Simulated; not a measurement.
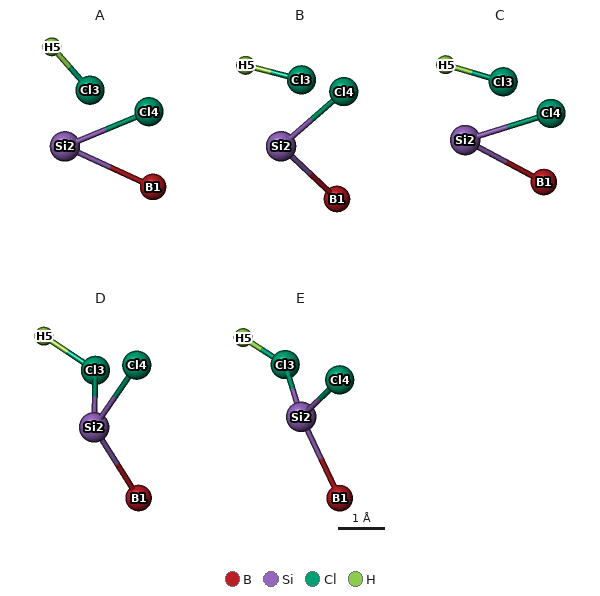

5 geometries from one relaxation of BSiHCl₂, in shuffled order. A ball-and-stick model, seen from a free direction.

It is one of the separated reactants of a reaction.

The calculation used RKS PBE-D4/def2-SVP. Settings: force threshold 0.03 eV/Å; at most 250 steps.

Q: Order the frames from highest to lowest energy.

A: E, D, B, C, A. They are steps 0, 4, 7, 10, 16, at +60.5 kcal/mol, +15.2 kcal/mol, +11.0 kcal/mol, +2.19 kcal/mol relative to the last. The energy falls by 60.5 kcal/mol in 16 geometry steps. Largest force component: 6.8 eV/Å at the start, 0.011 eV/Å at the end. The atom that moves furthest after the best rigid fit is Si2 (0.90 Å). Largest moves by element: Si 0.90 Å, B 0.77 Å, Cl 0.64 Å, H 0.47 Å. Some distances before and after: B1–Cl4 3.363 → 2.160 Å, Si2–Cl3 1.874 → 2.697 Å, Si2–Cl4 2.040 → 2.228 Å, B1–Si2 2.040 → 2.184 Å. Bonds break, among them: Si2–Cl3 (1.87 → 2.70 Å). Among the angles between lasting bonds that change: B1–Si2–Cl4 111.0° → 58.6°. Cost: 15 s on 2 threads of Intel Xeon Platinum 8488C, with other jobs on the host.
